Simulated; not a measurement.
# Bands of 1T-BiSCl bilayer along high-symmetry lines

1T-BiSCl bilayer, with a = 4.018 Å in the plane. The bands below were computed with PBE (a plane-wave cutoff of 420 eV and 12 × 12 × 1 k-points). Zero is the top of the valence band.

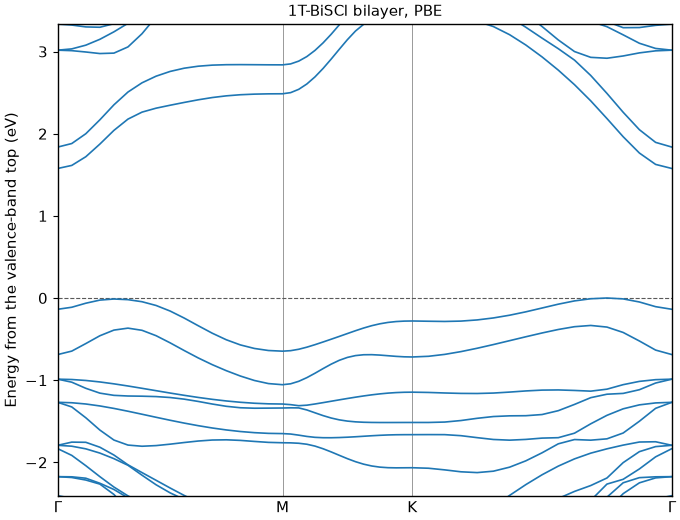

**Where on the path does the valence band peak?** Between Γ and K (about 25 % of the way from Γ). Another maximum, between Γ and M (about 25 % of the way from Γ), lies only 12 meV lower.

**Where does the lowest empty state lie?** At Γ.

**Is the gap on this path direct, and how large is it?** Indirect, 1.58 eV; the smallest vertical gap is 1.71 eV.

Gaps from PBE tend to fall short of measured ones, often by a third or more. Spin–orbit coupling is left out.

Cost of the run (SCF, bands and DOS, PBE-D3(BJ), BiSCl, 6 atoms, k-mesh 12×12×1, cutoff 420 eV): 16 s of wall time on 4 threads of Intel Xeon Platinum 8488C (Sapphire Rapids), shared host.
